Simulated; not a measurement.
# Cl on W(110): change of the work function

Wanted: Δφ(θ) for Cl/W(110), starting from the hollow site.

Main program and level: unnamed code; plane-wave DFT, PBE, built-in PAW.

## Step 1: The structure

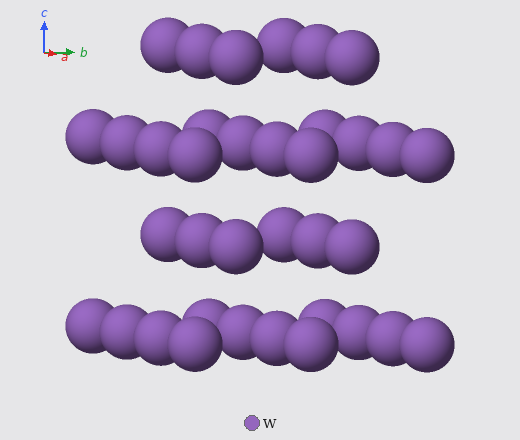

The cell as given, from the side, with the c axis up (tungsten purple). 3×2×1 cells are drawn. Some periodic images of atoms are drawn too.

The cell holds 4 atoms: 4 W. Cell: a = 2.737 Å, b = 2.737 Å, c = 24.703 Å, α = 90.0°, β = 90.0°, γ = 70.5°. Vacuum lies along c.

As a file:

```cif
data_structure
_symmetry_space_group_name_H-M 'P 1'
_symmetry_Int_Tables_number 1
_cell_length_a 2.7366
_cell_length_b 2.7366
_cell_length_c 24.7034
_cell_angle_alpha 90.000
_cell_angle_beta 90.000
_cell_angle_gamma 70.529
_cell_volume 174.43
loop_
_atom_site_label
_atom_site_type_symbol
_atom_site_fract_x
_atom_site_fract_y
_atom_site_fract_z
_atom_site_occupancy
W1 W 0.00000 0.00000 0.36432 1
W2 W 0.50000 0.50000 0.45477 1
W3 W 0.00000 0.00000 0.54523 1
W4 W 0.50000 0.50000 0.63568 1
```

## Step 2: The clean slab

The bare slab comes first, as the zero from which every change is counted. The two lowest layers are held at bulk places and the upper ones relax. The dipole correction removes the false field that a one-sided slab makes across the periodic vacuum, so each face gets a flat vacuum level of its own.

input.yaml

```yaml
crystal:
  lattice:
    - [2.2344574285, -1.58, 0.0]
    - [2.2344574285, 1.58, 0.0]
    - [0.0, 0.0, 24.7033722856]
  atoms:
    - { symbol: W, position: [0.0, 0.0, 0.3643227287] }
    - { symbol: W, position: [0.5, 0.5, 0.4547742429] }
    - { symbol: W, position: [0.0, 0.0, 0.5452257571] }
    - { symbol: W, position: [0.5, 0.5, 0.6356772713] }
kpoints:
  mp_grid: { grid: [12, 12, 1] }
hamiltonian:
  xc: pbe
scf:
  occupations: { method: fermi_dirac, width: 0.1 }
  convergence: { dr2_threshold: 1.0e-08 }
efield:
  axis: 3
  dipole_correction: true
  ramp_position: 0.97
  ramp_width: 0.06
relax:
  f_tol: 0.02
  max_steps: 60
  constraints: [{ sites: [0, 1] }]
output:
  write_potential: true
  write_density: true
  volumetric_format: npy
```

On the command line:

```
$ dft run input.yaml --threads 4 --pin off --max-ram 16384MiB --backend cpu --events-out ev --progress --plain --runs-dir out
```

Numbers of over 12 decimals in the logs are rounded to 6 here.

Output:

```text
Engine: dft, aarch64-unknown-linux-gnu
Pseudopotentials: kind: paw
Pseudopotential: W, paw, valence charge 14, recommended cutoff 420 eV (normal), W.paw
Functional definition: PBE
  parameter kappa = 0.804
  parameter beta = 0.066725
  exchange = pbe_x(kappa = kappa, mu = beta*pi^2/3)
  correlation = pbe_c(beta = beta)
Crystal: 4 atoms, lattice volume = 174.428 Å³
Basis set: ecut = 420 eV, 3461 PW (Γ), exchange–correlation on 40×40×360 points (8 copies of the dense FFT grid, shifted against one another)
Bands: 34, of which v1, the nominal top of the filled ones, is band 28 counted from 1 (27 counted from 0)
Symmetry: 4 space group operations
k-points: 43 of 144
Non-local potential: W, projectors of the file, l = 0: 3, l = 1: 2, l = 2: 2, l = 3: 1
PAW form: soft (Blöchl's): semilocal exchange-correlation on the pseudo side does not see the compensation charge
PAW one-centre angular grid: W, 590 points (default); XC on 64 Gauss nodes
Initial density: superposition of atomic densities (neutral atoms: chi_scale 0, normalization atom), corrected by the library's trained network
Initial wavefunctions: pseudopotential atomic-orbital guess
Functional: x = pbe(κ = 0.804, μ = 0.219515), c = pbe(β = 0.066725)
SCF iter   1: F=—  HF=-41536.547941 eV  |F-HF|=—  |Δ(HF+E_count)|=         —  Δρ=9.69e-3  dr2=1.99e0  ethr=1.77e-3  p=0.000 e·Å  D=4.83e-14 V/Å  ΔV_dip=-0.00 eV  dr2_dipole=2.75e-7  V_vac-E_F(+/−)=5.06/5.06 eV  ⟨swp⟩=7.9  Hψ=15776  notcnv=0  defer=16
efield: sawtooth ramp at fractional position 0.9700 (set: `efield.ramp_position`, or a place that a band, a saddle search or an elastic batch's reference lends), width 0.0600; the density the first Hamiltonian is built on has a dipole p = 0.000 e·Å; the dipole correction subtracts the counter field D = 4.83e-14 V/Å, which shifts the + side's vacuum level by -0.00 eV against the − side's; the planar-averaged density in the ramp window peaks in size at 1.1e-5 e/Å³
automatic band count: the SCF goes on with 40 bands, as 34 were too few: the levels above may hold too much charge
preconditioner: auto → LDOS  [metal: Δε(μ)=0.044 eV  Ē_g=6.098 eV  σ=0.100 eV  W_gap=0.11  n_scr=16 (ndim 8)  ℏωp=13.8 eV  f_vac=0.562  D(μ)=3.18/eV (n_scr^D=14)  β→1.0]
SCF iter   2: F=—  HF=-41536.463453 eV  |F-HF|=—  |Δ(HF+E_count)|=   8.45e-2  Δρ=3.80e-3  dr2=1.53e-1  ethr=1.77e-3  p=-0.000 e·Å  D=-1.41e-5 V/Å  ΔV_dip=0.00 eV  dr2_dipole=9.41e-8  V_vac-E_F(+/−)=4.91/4.91 eV  ⟨swp⟩=2.0  Hψ=2409  notcnv=0  defer=46
SCF iter   3: F=—  HF=-41536.454051 eV  |F-HF|=—  |Δ(HF+E_count)|=   9.40e-3  Δρ=7.33e-4  dr2=4.77e-3  ethr=2.73e-4  p=-0.000 e·Å  D=-5.84e-6 V/Å  ΔV_dip=0.00 eV  dr2_dipole=2.39e-8  V_vac-E_F(+/−)=4.90/4.90 eV  ⟨swp⟩=1.9  Hψ=2195  notcnv=0  defer=48
SCF iter   4: F=—  HF=-41536.453642 eV  |F-HF|=—  |Δ(HF+E_count)|=   4.09e-4  Δρ=2.26e-4  dr2=2.83e-4  ethr=8.51e-6  p=-0.000 e·Å  D=-2.80e-6 V/Å  ΔV_dip=0.00 eV  dr2_dipole=3.72e-9  V_vac-E_F(+/−)=4.90/4.90 eV  ⟨swp⟩=2.2  Hψ=2210  notcnv=0  defer=48
SCF iter   5: F=—  HF=-41536.453616 eV  |F-HF|=—  |Δ(HF+E_count)|=   2.57e-5  Δρ=8.21e-5  dr2=9.88e-6  ethr=5.05e-7  p=-0.000 e·Å  D=-1.58e-6 V/Å  ΔV_dip=0.00 eV  dr2_dipole=4.44e-10  V_vac-E_F(+/−)=4.90/4.90 eV  ⟨swp⟩=2.8  Hψ=2489  notcnv=0  defer=48
SCF iter   6: F=—  HF=-41536.453677 eV  |F-HF|=—  |Δ(HF+E_count)|=   6.09e-5  Δρ=1.85e-5  dr2=1.78e-6  ethr=1.76e-8  p=-0.000 e·Å  D=-3.96e-7 V/Å  ΔV_dip=0.00 eV  dr2_dipole=1.10e-14  V_vac-E_F(+/−)=4.90/4.90 eV  ⟨swp⟩=3.0  Hψ=2816  notcnv=0  defer=46
SCF iter   7: F=—  HF=-41536.453677 eV  |F-HF|=—  |Δ(HF+E_count)|=   1.78e-7  Δρ=5.89e-6  dr2=9.96e-8  ethr=3.18e-9  p=-0.000 e·Å  D=-1.01e-7 V/Å  ΔV_dip=0.00 eV  dr2_dipole=1.15e-12  V_vac-E_F(+/−)=4.90/4.90 eV  ⟨swp⟩=2.1  Hψ=2209  notcnv=0  defer=46
SCF iter   8: F=—  HF=-41536.453677 eV  |F-HF|=—  |Δ(HF+E_count)|=   1.72e-7  Δρ=2.09e-6  dr2=1.13e-8  ethr=1.79e-11  p=-0.000 e·Å  D=-5.65e-8 V/Å  ΔV_dip=0.00 eV  dr2_dipole=6.97e-14  V_vac-E_F(+/−)=4.90/4.90 eV  ⟨swp⟩=12.3  Hψ=12536  notcnv=0
SCF iter   9: F=-41536.453677 eV  HF=-41536.453677 eV  |F-HF|=2.90e-9  |Δ(HF+E_count)|=   2.45e-9  Δρ=6.34e-7  dr2=1.02e-9  ethr=1.79e-11  p=-0.000 e·Å  D=-1.55e-8 V/Å  ΔV_dip=0.00 eV  dr2_dipole=4.30e-15  V_vac-E_F(+/−)=4.90/4.90 eV  ⟨swp⟩=10.8  Hψ=10717  notcnv=0
SCF 1 converged in 9 iterations: F = -41536.453677 eV  dr2 = 1.02e-9
  greatest PAW one-centre occupation: 1.000 electrons in one spin orbital (limit 2), on the W atom at site 0 (counted from 0), in its partial waves of l = 0
relax step   1: F+E_penalty+E_count = -41536.45367728 eV  Δ(F+E_penalty+E_count) = +0.000e0 eV  max|allowed force component| = 6.535e-1 eV/Å  Δτ_max = 0.0000 Å  (9 SCF iters, accepted)
Bands: 40, of which v1, the nominal top of the filled ones, is band 28 counted from 1 (27 counted from 0)
Initial density: handed on by an earlier stage of this run
Initial wavefunctions: those handed on with the density
iter 1 solved again at ethr=9.58e-4 eV; its pass at ethr=3.10e-3 eV (dr2=5.36e-1 eV) is discarded
SCF iter   1: F=—  HF=-41536.451060 eV  |F-HF|=—  |Δ(HF+E_count)|=         —  Δρ=7.55e-3  dr2=5.51e-1  ethr=9.58e-4  p=-0.000 e·Å  D=-4.98e-7 V/Å  ΔV_dip=0.00 eV  dr2_dipole=8.25e-2  V_vac-E_F(+/−)=4.92/4.92 eV  ⟨swp⟩=1.6  Hψ=6453  notcnv=0  defer=49
efield: sawtooth ramp at fractional position 0.9700 (set: `efield.ramp_position`, or a place that a band, a saddle search or an elastic batch's reference lends), width 0.0600; the density the first Hamiltonian is built on has a dipole p = -0.000 e·Å; the dipole correction subtracts the counter field D = -4.98e-7 V/Å, which shifts the + side's vacuum level by +0.00 eV against the − side's; the planar-averaged density in the ramp window peaks in size at 4.2e-6 e/Å³
preconditioner: auto → LDOS  [metal: Δε(μ)=0.008 eV  Ē_g=6.108 eV  σ=0.100 eV  W_gap=0.02  n_scr=16 (ndim 8)  ℏωp=13.8 eV  f_vac=0.561  D(μ)=3.03/eV (n_scr^D=12)  β→1.0]
SCF iter   2: F=—  HF=-41536.439067 eV  |F-HF|=—  |Δ(HF+E_count)|=   1.20e-2  Δρ=5.12e-3  dr2=1.98e-1  ethr=9.58e-4  p=0.007 e·Å  D=7.37e-3 V/Å  ΔV_dip=-0.18 eV  dr2_dipole=2.51e-3  V_vac-E_F(+/−)=4.72/4.90 eV  ⟨swp⟩=2.7  Hψ=2768  notcnv=0  defer=49
SCF iter   3: F=—  HF=-41536.411540 eV  |F-HF|=—  |Δ(HF+E_count)|=   2.75e-2  Δρ=1.14e-3  dr2=8.39e-3  ethr=3.53e-4  p=0.005 e·Å  D=5.11e-3 V/Å  ΔV_dip=-0.13 eV  dr2_dipole=6.86e-5  V_vac-E_F(+/−)=4.79/4.91 eV  ⟨swp⟩=2.4  Hψ=2949  notcnv=0  defer=49
[...]
SCF iter   4: F=—  HF=-41536.466247 eV  |F-HF|=—  |Δ(HF+E_count)|=   1.02e-3  Δρ=1.79e-4  dr2=1.18e-4  ethr=9.14e-6  p=0.004 e·Å  D=3.68e-3 V/Å  ΔV_dip=-0.09 eV  dr2_dipole=5.74e-7  V_vac-E_F(+/−)=4.81/4.90 eV  ⟨swp⟩=2.5  Hψ=2483  notcnv=0  defer=49
SCF iter   5: F=—  HF=-41536.466260 eV  |F-HF|=—  |Δ(HF+E_count)|=   1.35e-5  Δρ=5.43e-5  dr2=8.97e-6  ethr=2.11e-7  p=0.003 e·Å  D=3.19e-3 V/Å  ΔV_dip=-0.08 eV  dr2_dipole=8.65e-7  V_vac-E_F(+/−)=4.82/4.90 eV  ⟨swp⟩=2.2  Hψ=2723  notcnv=0  defer=49
SCF iter   6: F=—  HF=-41536.466316 eV  |F-HF|=—  |Δ(HF+E_count)|=   5.58e-5  Δρ=1.68e-5  dr2=2.41e-6  ethr=1.60e-8  p=0.003 e·Å  D=2.93e-3 V/Å  ΔV_dip=-0.07 eV  dr2_dipole=2.53e-8  V_vac-E_F(+/−)=4.83/4.90 eV  ⟨swp⟩=2.8  Hψ=3011  notcnv=0  defer=49
SCF iter   7: F=—  HF=-41536.466316 eV  |F-HF|=—  |Δ(HF+E_count)|=   9.87e-8  Δρ=6.68e-6  dr2=1.22e-7  ethr=4.30e-9  p=0.003 e·Å  D=2.81e-3 V/Å  ΔV_dip=-0.07 eV  dr2_dipole=1.60e-9  V_vac-E_F(+/−)=4.83/4.90 eV  ⟨swp⟩=2.0  Hψ=2145  notcnv=0  defer=49
SCF iter   8: F=—  HF=-41536.466316 eV  |F-HF|=—  |Δ(HF+E_count)|=   1.35e-7  Δρ=2.67e-6  dr2=2.96e-8  ethr=2.18e-10  p=0.003 e·Å  D=2.77e-3 V/Å  ΔV_dip=-0.07 eV  dr2_dipole=8.00e-10  V_vac-E_F(+/−)=4.83/4.90 eV  ⟨swp⟩=3.0  Hψ=3071  notcnv=0  defer=49
SCF iter   9: F=-41536.466316 eV  HF=-41536.466316 eV  |F-HF|=3.74e-9  |Δ(HF+E_count)|=   1.98e-8  Δρ=7.34e-7  dr2=1.32e-9  ethr=1.79e-11  p=0.003 e·Å  D=2.76e-3 V/Å  ΔV_dip=-0.07 eV  dr2_dipole=5.96e-13  V_vac-E_F(+/−)=4.83/4.90 eV  ⟨swp⟩=11.1  Hψ=11214  notcnv=0
SCF 3 converged in 9 iterations: F = -41536.466316 eV  dr2 = 1.32e-9
relax step   3: F+E_penalty+E_count = -41536.46631625 eV  Δ(F+E_penalty+E_count) = -1.264e-2 eV  max|allowed force component| = 9.000e-2 eV/Å  Δτ_max = 0.0345 Å  (9 SCF iters, accepted)
SCF iter   1: F=—  HF=-41536.467006 eV  |F-HF|=—  |Δ(HF+E_count)|=         —  Δρ=7.95e-4  dr2=4.51e-3  ethr=1.73e-4  p=0.003 e·Å  D=2.76e-3 V/Å  ΔV_dip=-0.07 eV  dr2_dipole=5.29e-4  V_vac-E_F(+/−)=4.83/4.90 eV  ⟨swp⟩=2.1  Hψ=2956  notcnv=0  defer=49
efield: sawtooth ramp at fractional position 0.9700 (set: `efield.ramp_position`, or a place that a band, a saddle search or an elastic batch's reference lends), width 0.0600; the density the first Hamiltonian is built on has a dipole p = 0.003 e·Å; the dipole correction subtracts the counter field D = 2.76e-3 V/Å, which shifts the + side's vacuum level by -0.07 eV against the − side's; the planar-averaged density in the ramp window peaks in size at 2.5e-6 e/Å³
preconditioner: auto → LDOS  [metal: Δε(μ)=0.042 eV  Ē_g=6.069 eV  σ=0.100 eV  W_gap=0.10  n_scr=16 (ndim 8)  ℏωp=13.8 eV  f_vac=0.561  D(μ)=3.08/eV (n_scr^D=14)  β→1.0]
SCF iter   2: F=—  HF=-41536.466782 eV  |F-HF|=—  |Δ(HF+E_count)|=   2.25e-4  Δρ=3.58e-4  dr2=1.22e-3  ethr=8.05e-6  p=0.002 e·Å  D=2.05e-3 V/Å  ΔV_dip=-0.05 eV  dr2_dipole=4.65e-5  V_vac-E_F(+/−)=4.85/4.90 eV  ⟨swp⟩=2.0  Hψ=2582  notcnv=0  defer=49
SCF iter   3: F=—  HF=-41536.466693 eV  |F-HF|=—  |Δ(HF+E_count)|=   8.84e-5  Δρ=1.37e-4  dr2=1.44e-4  ethr=2.17e-6  p=0.002 e·Å  D=2.31e-3 V/Å  ΔV_dip=-0.06 eV  dr2_dipole=1.26e-5  V_vac-E_F(+/−)=4.84/4.90 eV  ⟨swp⟩=2.0  Hψ=2277  notcnv=0  defer=49
SCF iter   4: F=—  HF=-41536.466668 eV  |F-HF|=—  |Δ(HF+E_count)|=   2.55e-5  Δρ=3.26e-5  dr2=6.82e-6  ethr=2.57e-7  p=0.002 e·Å  D=2.20e-3 V/Å  ΔV_dip=-0.05 eV  dr2_dipole=8.20e-7  V_vac-E_F(+/−)=4.84/4.90 eV  ⟨swp⟩=3.4  Hψ=3097  notcnv=0  defer=49
SCF iter   5: F=—  HF=-41536.466723 eV  |F-HF|=—  |Δ(HF+E_count)|=   5.51e-5  Δρ=1.10e-5  dr2=2.53e-7  ethr=1.22e-8  p=0.002 e·Å  D=2.19e-3 V/Å  ΔV_dip=-0.05 eV  dr2_dipole=5.43e-9  V_vac-E_F(+/−)=4.84/4.90 eV  ⟨swp⟩=2.5  Hψ=2375  notcnv=0  defer=49
SCF iter   6: F=—  HF=-41536.466723 eV  |F-HF|=—  |Δ(HF+E_count)|=   2.64e-7  Δρ=4.53e-6  dr2=3.51e-8  ethr=4.52e-10  p=0.002 e·Å  D=2.20e-3 V/Å  ΔV_dip=-0.05 eV  dr2_dipole=1.68e-10  V_vac-E_F(+/−)=4.84/4.90 eV  ⟨swp⟩=2.8  Hψ=3016  notcnv=0  defer=49
SCF iter   7: F=-41536.466723 eV  HF=-41536.466723 eV  |F-HF|=5.69e-9  |Δ(HF+E_count)|=   7.88e-8  Δρ=1.73e-6  dr2=9.35e-9  ethr=1.79e-11  p=0.002 e·Å  D=2.20e-3 V/Å  ΔV_dip=-0.05 eV  dr2_dipole=1.03e-12  V_vac-E_F(+/−)=4.84/4.90 eV  ⟨swp⟩=11.5  Hψ=11409  notcnv=0
SCF 4 converged in 7 iterations: F = -41536.466723 eV  dr2 = 9.35e-9
relax step   4: F+E_penalty+E_count = -41536.46672319 eV  Δ(F+E_penalty+E_count) = -4.069e-4 eV  max|allowed force component| = 1.129e-2 eV/Å  Δτ_max = 0.0139 Å  (7 SCF iters, accepted)
NSCF: frozen V_eff on 43 k-points
the band table was solved once a step of the walk had ended and its energy, with any forces and stress, was formed, with the checks that follow a solve (9071 applications of the Hamiltonian). They found nothing against the state; the energy, forces and stress were not computed again (output.eigenvalues in the input reference)
WARN: The output density's exchange-correlation potential varies sharply where the density is thin. Do not read a vacuum level from v_tot or v_xc, or from such a field of the output density. On a cell that repeats whose density bears no net charge and no dipole along the vacuum's axis use v_es (v_loc + v_h of the components); under efield.dipole_correction with no amplitude use v_es + v_field, which holds any externa [...]
SCF converged after 7 iterations
Free energy (F): -41536.466723 eV
Harris-Foulkes:  -41536.466723 eV  (|F-HF|=5.69e-9)
Internal energy: -41536.366955 eV  (E = F + TS)
E sigma→0 (E₀):  -41536.416839 eV
Entropy (-TS):   -0.099768 eV (-24.942 meV/atom)
Fermi energy:    5.203880 eV
Dipole field:    D = 0.002197 V/Å  (p = 0.002118 e·Å, saw-weighted, corrected)
Work function:   Φ+ = 4.8447 eV   Φ− = 4.8989 eV
Levels:          The Fermi level and band energies are counted from a zero that moves with the ramp; work functions are not
--- Per-component energies (eV) ---
  E_band       = -1291.057248
  E_kinetic    = 1792.505388
  E_local      = -71121.558076  (includes V_loc(G=0)·N_el)
  E_nonlocal   = 4.576205
  E_hartree    = 34741.224890
  E_xc         = -1063.352008
  E_vxc        = -949.335306  (∫ρ·V_xc dr)
  E_paw        = -34249.938995  (= ΣΔE_a)
  E_vpaw       = -499.704010  (= ΣTr[D̂ρ^β])
  E_aug_tail   = -0.000235  (compensation charges beyond the density's cutoff)
  E_efield     = 0.000002  (sawtooth field / dipole correction)
  E_vefield    = -0.001025  (∫n·V_field dr)
  E_ewald      = 28360.175874
  E_smearing   = -0.099768  (= −TS)
  E_closure    = -0.000000  (closes the sum)
  Σ components = -41536.466723   (vs F -41536.466723, Δ=0.00e0)
--- Forces (eV/Å), atoms counted from 1 ---
  atom   1  W      0.00000000     0.00000000     0.36117714
  atom   2  W      0.00000000    -0.00000000    -0.34159757
  atom   3  W      0.00000000    -0.00000000    -0.00830034
  atom   4  W      0.00000000    -0.00000000    -0.01129449
  max |Σ_I F_I| component: 1.53e-5 eV/Å
--- Band table (eV; the first three rows and the last of 43) ---
  k-point 0: bands = [... 24 lower, 3.7540, 3.7892, 3.9762, 4.5401, 4.8127, 5.7605, 6.0199, 6.9297, ... 8 higher]
  k-point 1: bands = [... 24 lower, 3.5720, 3.7614, 4.1231, 4.4811, 4.8136, 5.3411, 6.2452, 6.7515, ... 8 higher]
  k-point 2: bands = [... 24 lower, 3.3977, 3.5331, 3.9616, 4.3822, 4.9156, 5.2947, 6.6226, 6.6532, ... 8 higher]
  k-point 42: bands = [... 24 lower, 3.7933, 5.7375, 5.8442, 6.2645, 6.3571, 6.8712, 7.2505, 8.8378, ... 8 higher]
--- Relaxed structure (4 steps of the walk, 3 accepted, 0 SCFs on fresh bases) ---
  F+E_penalty+E_count = -41536.46672319 eV   max|allowed force component| = 1.129e-2 eV/Å
  atoms:
    - { symbol: W, position: [0.0, 0.0, 0.3643227287] }
    - { symbol: W, position: [0.5, 0.5, 0.4547742429] }
    - { symbol: W, position: [-6.653931166577865e-19, 6.653931166577865e-19, 0.546759] }
    - { symbol: W, position: [0.5, 0.5, 0.635499] }
```

Wall time 27 s (4 threads of Arm Neoverse V1, shared host); peak memory 0.6 GiB; 1.8 min of CPU time.

Relaxation path:

```tsv
step	energy less that of the first step (eV)	largest force component (eV/Å)
1	0.0000	0.6535
2	0.0440	1.3654
3	-0.0126	0.0900
4	-0.0130	0.0113
```

Relaxation step 2 was tried and not accepted.

The run keeps the 4 symmetry operations that it works with, so distortions that break them were not tested.

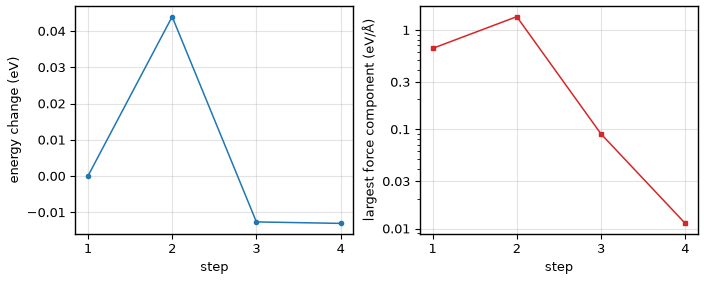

Energy and largest force along the relaxation.

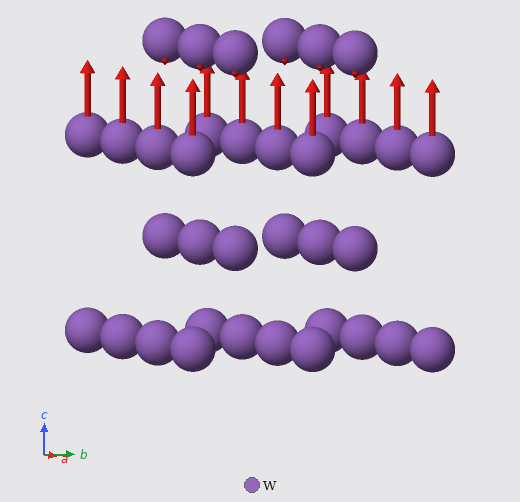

Displacements in the relaxation, exaggerated; the longest in the cell stands for 0.04 Å. 3×2×1 cells are drawn. Some periodic images of atoms are drawn too.

The atoms that moved most (Å):

```tsv
atom	dx	dy	dz	length
W3	0.000	0.000	0.038	0.038
```

The relaxed structure:

```xyz
4
Lattice="2.2345 -1.5800 0.0000 2.2345 1.5800 0.0000 0.0000 0.0000 24.7034" Properties=species:S:1:pos:R:3
W     0.0000    0.0000    9.0000
W     2.2345    0.0000   11.2345
W     0.0000    0.0000   13.5068
W     2.2345    0.0000   15.6990
```

Numbers from this step:

- energy at zero smearing: -41536.4168 eV
- work function, upper face: 4.845 eV
- work function, lower face: 4.899 eV
- dipole along the normal: 0.002118 e·Å
- step between the vacuum levels: -0.05428 eV

Running mean over 2.234 Å of the planar mean; the ramp of the sawtooth is left out. Electron's electrostatic potential energy less the Fermi level against z:

```tsv
z (Å)	electron's electrostatic potential energy less the Fermi level (eV)
4	4.90
6	4.75
8	-5.75
10	-12.6
12	-12.5
14	-13.0
16	-11.5
18	4.06
20	4.84
```

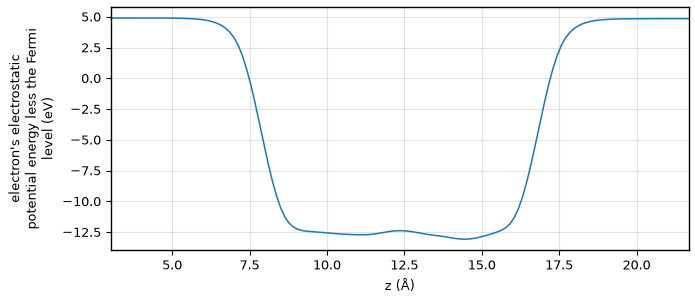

Electron's electrostatic potential energy less the Fermi level, plotted against z.

The relaxation took 4 steps and lowered the energy by 0.013 eV; the largest force on the free atoms ends at 0.011 eV/Å.

The work function of the upper face is 4.84 eV.

(Part 1 of 4 ends here.)

[Logs are printed without paths, hosts, clocks, repeated set-up lines and the standing remarks that a program may print on its own settings, such as how far it seeks lower states.]

[Hosts, paths, dates, database ids (printed as entryN), source tags and the programs' standing remarks are cut or masked in the printed files.]

[Maps of the electrostatic potential energy from the program leave out the sawtooth potential of an applied field or a dipole correction, so their vacuum need not be flat; planar profiles and work functions include it.]
